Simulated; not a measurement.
```sh
dft run in.yaml --threads 4 --pin off --events-out ev --progress --plain --max-ram 9574MiB
```

```yaml
crystal:
  periodic: [false, false, false]
  atoms:
    - {symbol: H, position_ang: [-0.251254, 1.408665, -0.029558]}
    - {symbol: O, position_ang: [0.153616, 1.771736, -0.820135]}
    - {symbol: H, position_ang: [0.749045, 2.454597, -0.503932]}
basis:
  gaussian: {orbitals: def2-TZVPP}
hamiltonian: {xc: pbe}
correlation: {method: rpa}
```

Describe the molecule in this file.

The molecule is H₂O. This geometry has C2v symmetry. Coordination: 1 O bent.

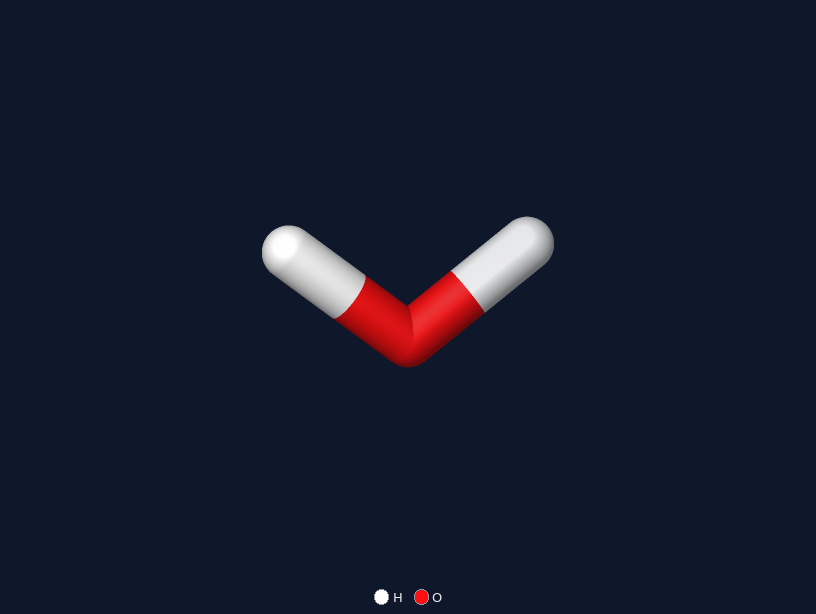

Cost: the run behind this (3 atoms in its input) needed 0.15 s of wall time on 4 threads of AMD EPYC 9R45. The host was shared, and the program was a development build.
